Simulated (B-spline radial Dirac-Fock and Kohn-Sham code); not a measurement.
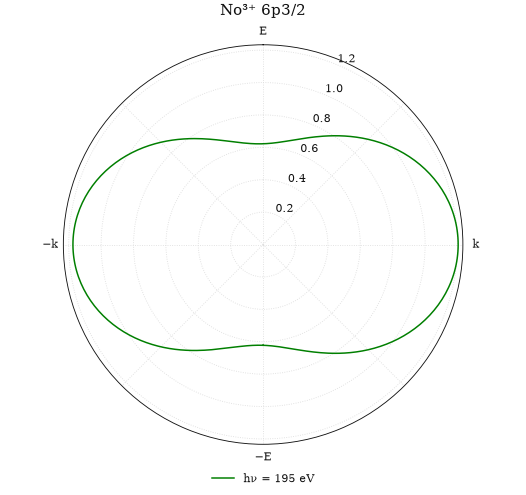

Angular distribution of photoelectrons from P3 (6p3/2) in the plane of the polarisation E (up) and the photon direction k (right), relative to an isotropic one. Species: the ion No³⁺. Computed with a B-spline radial atomic code: a Dirac–Hartree–Slater potential; 1 + βP₂(cos θ) + (δ + γ cos²θ) sin θ cos φ with E1 and E1–E2 terms. Open shells are averaged over j.

**What are β, γ and δ at 195 eV?**

β = −0.378, γ = 0.006, δ = 0.015.

**Is the pattern at 195 eV symmetric between forward and backward?**

Nearly; the non-dipole terms change it by under 5 % at 45° from E.
